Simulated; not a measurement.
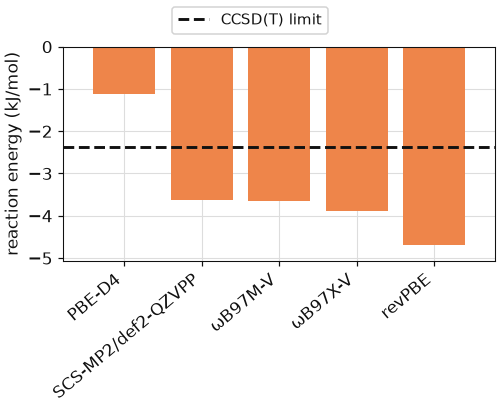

Electronic reaction energy of Si₃H₈O₂ (O[SiH]([SiH3])O[SiH3]) + GaH₂OF ([OH][GaH][F]) → GaSiH₄OF ([F][GaH][O][SiH3]) + Si₂H₆O₂ (O[SiH](O)[SiH3]) (SMILES in brackets) at several levels (functionals in def2-TZVPP unless a basis is named), isolated molecules at PBE0-D4 triple-zeta geometries, minima by their frequencies, no zero-point or thermal terms. The line is frozen-core CCSD(T) at the basis limit (MP2 extrapolated from triple and quadruple zeta, plus CCSD(T) less MP2 in a smaller set). No dispersion term is added to revPBE. The distance of SCS-MP2/def2-QZVPP to the limit includes basis error.

### What do zero-point energy and temperature add?

Zero-point change 0.1 kJ/mol; at 298.15 K and 1 bar the CCSD(T) limit plus thermal terms gives an enthalpy of reaction of −2.5 and a free energy of −1.7 kJ/mol (harmonic PBE0-D4 modes, ideal gas).

### Give the values.

| level | kJ/mol | less CCSD(T) limit |
| --- | --- | --- |
| PBE-D4 | −1.1 | 1.3 |
| SCS-MP2/def2-QZVPP | −3.6 | −1.3 |
| ωB97M-V | −3.6 | −1.3 |
| ωB97X-V | −3.9 | −1.5 |
| revPBE | −4.7 | −2.3 |
| CCSD(T) limit | −2.4 | 0.0 |

Caveats: no scalar relativity up to krypton; outer-core shells are correlated without core-valence functions, which makes the correlated values less sure; one conformer of each flexible molecule.
